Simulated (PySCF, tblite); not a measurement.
**C6H7FGe: geometry, infrared bands and NMR shifts**

Wanted: the infrared bands and NMR shifts of C6H7FGe (`C#[C][Ge@@H]1[C](F)=C[C@@H]1C`), by calculation.

Computed with tblite 0.8.0 and PySCF 2.14.0, with density-fitted response routines of our own, on a single molecule in the gas phase. Atoms are numbered from 0 throughout.

### Step 1. Starting geometry

15 atoms, charge 0, multiplicity 1; geometry from: force field or distance geometry start.

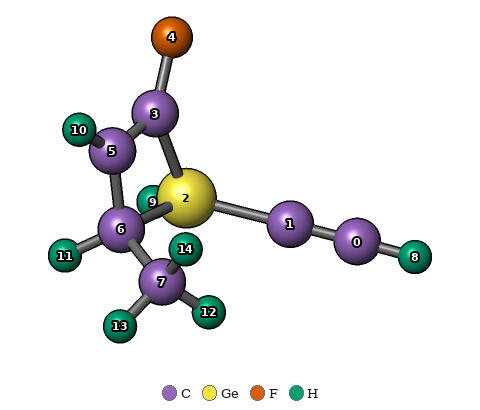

As it starts; carbon purple, germanium yellow, fluorine orange, hydrogen teal, atoms numbered.

### Step 2. Geometry optimisation with GFN2-xTB

The job: settings as JSON, then the geometry in Å.

```
{"job": {"kind": "relax", "xc": "GFN2-xTB", "basis": "xTB"}, "charge": 0, "multiplicity": 1}
C      2.442200     0.305900     1.999900
C      1.788900    -0.301600     1.180700
Ge     0.773500    -1.260300    -0.079300
C      0.549500    -0.386000    -1.757000
F      1.449900    -0.125800    -2.752500
C     -0.731900    -0.123600    -1.658300
C     -1.023200    -0.690200    -0.335900
C     -1.438100     0.364300     0.686900
H      2.990700     0.849800     2.714000
H      1.042200    -2.779500    -0.127800
H     -1.406400     0.388500    -2.368400
H     -1.785600    -1.530900    -0.379200
H     -0.847700     0.244900     1.606000
H     -2.511000     0.166000     0.960000
H     -1.297400     1.380700     0.289000
```

Launch:

```
$ OMP_NUM_THREADS=1 python probes_run.py task.json out
```

The driver reads the jobs from task.json and runs them one after another.

The log of the run:

```text
step      E/eV     max force
  0    -623.11548    3.468
  1    -623.33719    2.733
  2    -623.34783    3.752
  3    -623.43871    1.232
  4    -623.47516    0.636
  5    -623.51932    0.658
  6    -623.57673    0.305
  7    -623.58459    0.236
  8    -623.59810    0.302
  9    -623.60700    0.317
 10    -623.61631    0.246
 11    -623.62129    0.167
 12    -623.62446    0.152
 13    -623.62698    0.123
 14    -623.62970    0.154
 15    -623.63200    0.137
 16    -623.63370    0.118
 17    -623.63499    0.124
 18    -623.63631    0.122
 19    -623.63805    0.145
 20    -623.64004    0.116
 21    -623.64160    0.091
 22    -623.64252    0.079
 23    -623.64323    0.100
 24    -623.64409    0.100
 25    -623.64506    0.085
 26    -623.64596    0.088
 27    -623.64673    0.081
 28    -623.64756    0.105
 29    -623.64865    0.108
 30    -623.64987    0.101
 31    -623.65107    0.108
 32    -623.65245    0.112
 33    -623.65466    0.142
 34    -623.65854    0.218
 35    -623.66419    0.265
 36    -623.67114    0.246
 37    -623.67687    0.395
 38    -623.67707    0.362
 39    -623.68661    0.182
 40    -623.69107    0.183
 41    -623.69791    0.197
 42    -623.70180    0.178
 43    -623.70574    0.198
 44    -623.70772    0.175
 45    -623.71088    0.129
 46    -623.71380    0.138
 47    -623.71673    0.121
 48    -623.71825    0.100
 49    -623.72044    0.118
 50    -623.72331    0.149
 51    -623.72694    0.135
 52    -623.72918    0.144
 53    -623.72958    0.217
 54    -623.73155    0.097
 55    -623.73240    0.060
 56    -623.73350    0.056
 57    -623.73447    0.067
 58    -623.73552    0.081
 59    -623.73670    0.079
 60    -623.73789    0.096
 61    -623.73904    0.100
 62    -623.74014    0.083
 63    -623.74101    0.055
 64    -623.74152    0.040
 65    -623.74183    0.041
 66    -623.74208    0.030
 67    -623.74235    0.038
 68    -623.74260    0.034
 69    -623.74280    0.028
 70    -623.74293    0.028
 71    -623.74306    0.028
 72    -623.74321    0.033
 73    -623.74336    0.029
 74    -623.74349    0.032
 75    -623.74361    0.025
 76    -623.74371    0.024
 77    -623.74380    0.024
 78    -623.74388    0.030
 79    -623.74396    0.031
 80    -623.74405    0.025
 81    -623.74414    0.026
 82    -623.74423    0.025
 83    -623.74433    0.028
 84    -623.74446    0.033
 85    -623.74460    0.030
 86    -623.74472    0.028
 87    -623.74481    0.030
 88    -623.74492    0.031
 89    -623.74509    0.034
 90    -623.74530    0.037
 91    -623.74548    0.031
 92    -623.74559    0.024
 93    -623.74564    0.021
 94    -623.74570    0.026
 95    -623.74580    0.028
 96    -623.74595    0.030
 97    -623.74603    0.027
 98    -623.74610    0.018
 99    -623.74615    0.016
100    -623.74619    0.016
101    -623.74624    0.023
102    -623.74630    0.014
103    -623.74634    0.016
104    -623.74637    0.034
105    -623.74638    0.023
106    -623.74639    0.007
```

The steps of the relaxation: (not every step is listed)

```csv
step,energy from step 0 (eV),largest force (eV/Å)
0,0.0000,3.4683
1,-0.2217,2.7328
2,-0.2323,3.7524
3,-0.3232,1.2318
4,-0.3597,0.6360
5,-0.4038,0.6584
6,-0.4612,0.3050
7,-0.4691,0.2362
8,-0.4826,0.3018
17,-0.5195,0.1241
26,-0.5305,0.0884
35,-0.5487,0.2646
44,-0.5922,0.1751
53,-0.6141,0.2172
62,-0.6247,0.0833
71,-0.6276,0.0283
80,-0.6286,0.0248
89,-0.6296,0.0341
98,-0.6306,0.0185
101,-0.6308,0.0230
102,-0.6308,0.0145
103,-0.6309,0.0156
104,-0.6309,0.0341
105,-0.6309,0.0235
106,-0.6309,0.0070
```

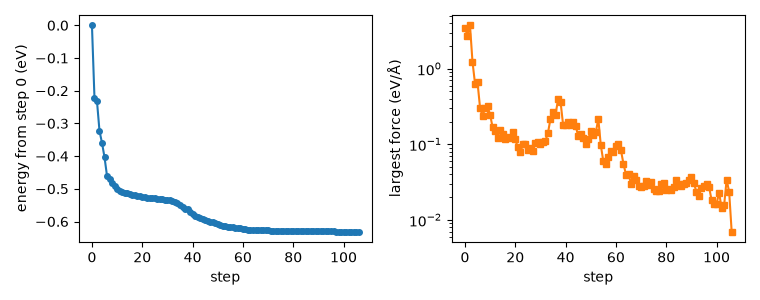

Energy and largest force along the relaxation.

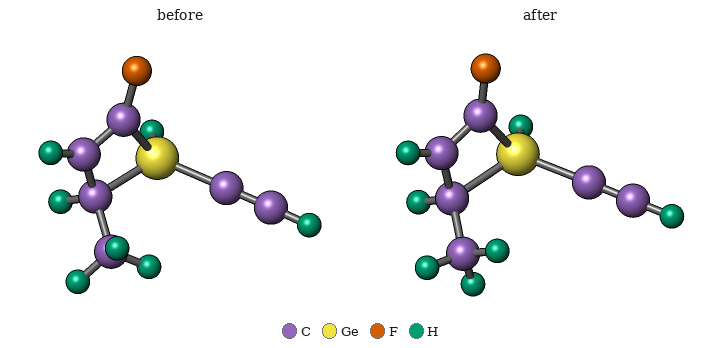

The geometry before (left) and after (right).

Distances of close pairs at the start and the end, largest changes first:

```csv
bond,before (Å),after (Å),change (Å)
Ge2–C6,1.902,2.039,+0.137
Ge2–C3,1.905,1.968,+0.063
C6–H11,1.136,1.092,-0.043
C5–C6,1.468,1.509,+0.041
C7–H13,1.125,1.090,-0.035
C5–H10,1.105,1.079,-0.026
C1–Ge2,1.881,1.905,+0.024
Ge2–H9,1.544,1.520,-0.023
```

The next job starts from the end point, and lists it.

### Step 3. Vibrational analysis with GFN2-xTB

The job: settings as JSON, then the geometry in Å.

```
{"job": {"kind": "ir", "xc": "GFN2-xTB", "basis": "xTB"}, "charge": 0, "multiplicity": 1}
C      2.607833     0.331748     1.946915
C      1.949247    -0.318300     1.177562
Ge     0.871786    -1.275853    -0.068155
C      0.574335    -0.398730    -1.804911
F      1.283752    -0.077599    -2.901550
C     -0.724488    -0.179261    -1.618781
C     -1.079007    -0.711167    -0.251852
C     -1.598083     0.350754     0.703824
H      3.193853     0.888713     2.622089
H      1.325807    -2.726619    -0.053080
H     -1.426332     0.296267    -2.285797
H     -1.799258    -1.529951    -0.315234
H     -1.774897    -0.076186     1.689131
H     -2.534218     0.769402     0.335455
H     -0.874743     1.159117     0.802470
```

The log of the run:

```text
mode    cm-1     km/mol
  1      64.0      0.09
  2      66.7      0.71
  3     120.4      0.50
  4     200.1      0.21
  5     208.8      0.83
  6     239.9      7.85
  7     245.6     11.56
  8     279.1     30.26
  9     383.7     13.24
 10     407.1      4.37
 11     439.5     19.98
 12     503.5     42.52
 13     511.4     59.17
 14     556.9     44.58
 15     606.1     44.26
 16     653.2     58.61
 17     671.2     39.49
 18     683.7    106.03
 19     827.6     33.54
 20     929.1      4.60
 21     986.0      6.87
 22    1047.7     29.44
 23    1085.4      6.58
 24    1140.1    159.09
 25    1153.0      6.51
 26    1191.8      8.70
 27    1282.8      1.63
 28    1406.9      2.68
 29    1490.1      2.87
 30    1494.5      4.02
 31    1647.8     58.79
 32    1841.4    462.96
 33    2173.6     18.53
 34    2930.2     48.62
 35    3004.6     42.01
 36    3012.6     28.56
 37    3023.5     24.19
 38    3079.2     50.00
 39    3342.3      1.35
```

The strongest bands and the atoms that carry them (share of the mass-weighted mode):

```csv
cm⁻¹,km/mol,atoms
511,59.2,"H9 27 %, Ge2 22 %, C0 16 %, C1 14 %"
653,58.6,"H9 27 %, C6 23 %, H8 19 %"
684,106.0,"H8 61 %, H9 21 %, C0 11 %"
1140,159.1,"C3 52 %, F4 17 %"
1648,58.8,"C3 51 %, C5 45 %"
1841,463.0,H9 98 %
2930,48.6,H11 93 %
3079,50.0,H10 92 %
```

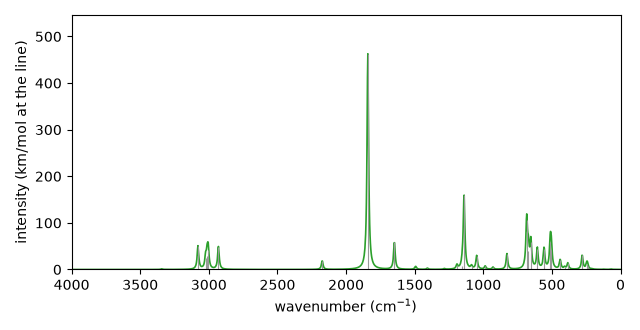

The infrared spectrum from these modes, unscaled. Lines are broadened to a width of 14 cm⁻¹ (Lorentzian).

### Step 4. Shielding tensors: PBE0/pcSseg-1

The job, as its differences from that of step 3:

```diff
@@ -1,2 +1,2 @@
-{"job": {"kind": "ir", "xc": "GFN2-xTB", "basis": "xTB"}, "charge": 0, "multiplicity": 1}
+{"job": {"kind": "nmr", "xc": "PBE0", "basis": "pcSseg-1"}, "charge": 0, "multiplicity": 1}
 C      2.607833     0.331748     1.946915
```

With the program's defaults for keys left out, this is: GIAO PBE0/pcSseg-1 NMR shielding, non-relativistic, gas phase.

The log of the run:

```text
coarse grid: 61104 points
cycle   1  E = -2408.5616692985  dE =  3.953e-01  |g| = 1.033e+00  |ddm| = 3.922e+00
cycle   2  E = -2408.4902066788  dE =  7.146e-02  |g| = 1.174e+00  |ddm| = 1.476e+00
cycle   3  E = -2408.6720450311  dE = -1.818e-01  |g| = 1.676e-01  |ddm| = 9.450e-01
cycle   4  E = -2408.6766830242  dE = -4.638e-03  |g| = 9.402e-02  |ddm| = 2.109e-01
cycle   5  E = -2408.6786973546  dE = -2.014e-03  |g| = 2.250e-02  |ddm| = 8.227e-02
cycle   6  E = -2408.6787894661  dE = -9.211e-05  |g| = 8.751e-03  |ddm| = 1.970e-02
cycle   7  E = -2408.6788062043  dE = -1.674e-05  |g| = 2.746e-03  |ddm| = 7.795e-03
cycle   8  E = -2408.6788078498  dE = -1.646e-06  |g| = 8.534e-04  |ddm| = 2.670e-03
final grid: 129496 points
cycle   9  E = -2408.6787847563  dE =  2.400e-07  |g| = 1.473e-03  |ddm| = 2.729e-03
cycle  10  E = -2408.6787836461  dE =  1.110e-06  |g| = 2.701e-03  |ddm| = 3.173e-03
cycle  11  E = -2408.6787851674  dE = -1.521e-06  |g| = 2.807e-04  |ddm| = 2.106e-03
cycle  12  E = -2408.6787851853  dE = -1.790e-08  |g| = 4.479e-05  |ddm| = 2.123e-04
cycle  13  E = -2408.6787851858  dE = -4.493e-10  |g| = 1.306e-05  |ddm| = 4.512e-05
converged SCF energy = -2408.6787851858

GIAO shielding tensors (ppm)
atom      isotropic    diamagn.    paramagn.     s11        s22        s33       span
  0 C       80.346     260.104    -179.758     -4.844     -0.469    246.351    251.195
  1 C      100.934     267.022    -166.088      4.592      6.201    292.010    287.418
  2 Ge    1422.223    2753.320   -1331.096   1347.286   1410.142   1509.242    161.956
  3 C       13.558     254.540    -240.982    -76.172     53.527     63.318    139.489
  4 F      256.333     472.366    -216.034    151.645    278.569    338.785    187.141
  5 C       47.684     259.917    -212.234    -49.007     75.172    116.887    165.895
  6 C      154.615     249.472     -94.857    139.595    159.305    164.945     25.350
  7 C      166.157     247.455     -81.299    154.353    159.376    184.741     30.387
  8 H       29.587      33.187      -3.600     24.388     24.569     39.805     15.417
  9 H       25.919      26.058      -0.139     19.378     21.226     37.154     17.777
 10 H       25.729      31.511      -5.782     23.589     25.258     28.339      4.750
 11 H       29.207      30.962      -1.755     24.474     28.163     34.984     10.510
 12 H       30.202      29.981       0.221     25.901     27.676     37.029     11.128
 13 H       30.106      29.654       0.451     25.513     27.605     37.199     11.686
 14 H       30.315      31.084      -0.769     25.808     30.540     34.596      8.788
```

Run time: 64 s. Hardware: 1 thread of Arm Neoverse N1, shared host; peak memory 0.8 GiB.

Shifts follow as δ = σ(reference) − σ, with reference shieldings (ppm) from runs at the same level and on the same kind of geometry: ¹H TMS 31.72, ¹³C TMS 186.9, ¹⁹F CFCl3 170.9, ⁷³Ge GeMe4 1331. The references are single molecules in the gas phase, so shifts against H2O, NH3, PH3, H3PO4 or CFCl3 are not on the usual liquid scales and can be off by tens of ppm. Atoms listed in one row are averaged.

```csv
atoms,environment,σ (ppm),δ (ppm)
C3,fully substituted alkene carbon,13.6,173.4
C5,alkene CH,47.7,139.2
C0,terminal alkyne carbon,80.3,106.6
C1,alkyne carbon,100.9,86.0
C6,allylic sp3 CH bonded to Ge,154.6,32.3
C7,methyl carbon,166.2,20.8
H10,hydrogen on an alkene CH,25.73,5.99
H9,"hydrogen on a germanium bonded to 3 C, in a 4-membered ring",25.92,5.80
H11,hydrogen on an allylic sp3 CH bonded to Ge,29.21,2.51
H8,hydrogen on a terminal alkyne carbon,29.59,2.13
"H12, H13, H14",hydrogen on a methyl carbon,30.21,1.51
Ge2,"germanium bonded to 3 C, H, in a 4-membered ring",1422,-91
F4,vinylic fluorine,256.3,-85.4
```

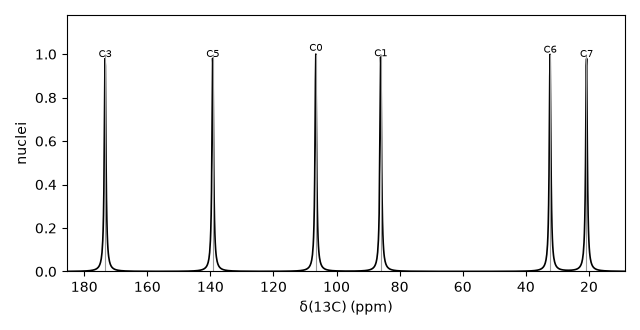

¹³C lines at the computed shifts, without couplings. Lines are broadened to a width of 0.61 ppm (Lorentzian).

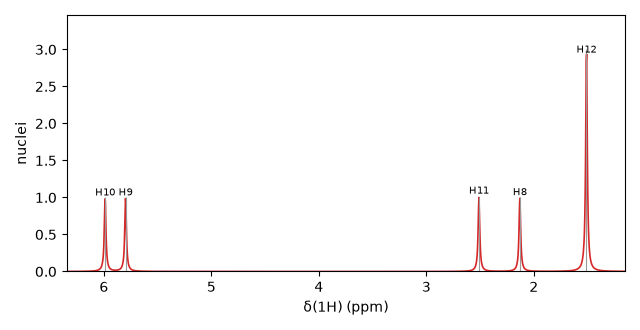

¹H lines at the computed shifts, without couplings. Lines are broadened to a width of 0.02 ppm (Lorentzian).

Charges from the same density, by scheme (e):

```csv
atoms,Mulliken,IAO,Hirshfeld,ESP fit
C0,-0.28,-0.19,-0.08,-0.46
C1,-0.18,-0.30,-0.16,0.05
Ge2,0.82,0.75,0.39,0.12
C3,0.03,0.05,-0.02,0.17
F4,-0.27,-0.26,-0.10,-0.17
C5,-0.08,-0.20,-0.07,-0.41
C6,-0.54,-0.30,-0.09,0.22
C7,-0.19,-0.42,-0.12,-0.39
```

ESP fit charges:

C0 -0.46; C1 0.05; Ge2 0.12; C3 0.17; F4 -0.17; C5 -0.41; C6 0.22; C7 -0.39; H8 0.33; H9 0.00; H10 0.21; H11 0.01; H12 0.09; H13 0.11; H14 0.11

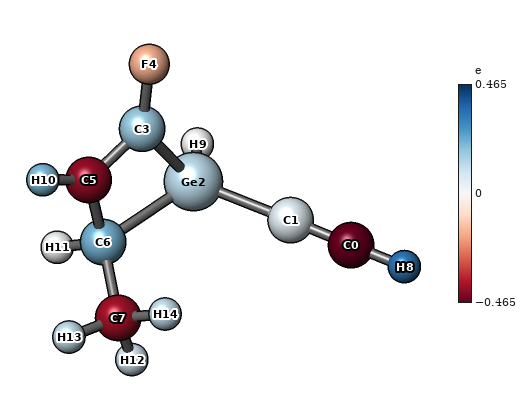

ESP fit charges, as colours on the atoms.

Mayer bond orders: C0–C1 2.67, C1–Ge2 0.80, Ge2–C3 0.91, C3–F4 0.94, C3–C5 1.72, C5–C6 0.94, C6–C7 1.00, C6–Ge2 0.90.

Ring of atoms Ge2, C3, C5, C6: NICS(0) -7.2, NICS(1) -3.4, NICS(1)zz 1.0 ppm (means of both faces).

### Step 5. Outcome

```
                                                              quantity                                      value
                             strongest single infrared mode (GFN2-xTB)                      1841 cm⁻¹, 463 km/mol
                                          zero-point energy (GFN2-xTB)                              64.2 kcal/mol
                                ¹³C shifts against TMS (PBE0/pcSseg-1)  173.4, 139.2, 106.6, 86.0, 32.3, 20.8 ppm
¹H shifts against TMS (PBE0/pcSseg-1, means over atoms taken as alike)           5.99, 5.80, 2.51, 2.13, 1.51 ppm
                             ⁷³Ge shifts against GeMe4 (PBE0/pcSseg-1)                                    -91 ppm
                              ¹⁹F shifts against CFCl3 (PBE0/pcSseg-1)                                  -85.4 ppm
```

What this shows: The optimisation took 106 steps and gained 0.631 eV; among the close pairs (by a distance rule), Ge2–C6 changed most, from 1.902 to 2.039 Å. No mode is imaginary among the 39: a minimum at this level. The strongest single mode, at 1841 cm⁻¹, moves mainly H9. Unscaled tight-binding wavenumbers are off by several per cent, some by more. Its intensities can rank the bands wrongly. The most deshielded hydrogen is H10 (hydrogen on an alkene CH), at 5.99 ppm: olefinic region. At PBE0/pcSseg-1: Shielding is most anisotropic at C1 (span 287 ppm, paramagnetic term -166 ppm). Spin-orbit coupling is left out, which matters for shieldings and couplings at and beside the heavy atoms.
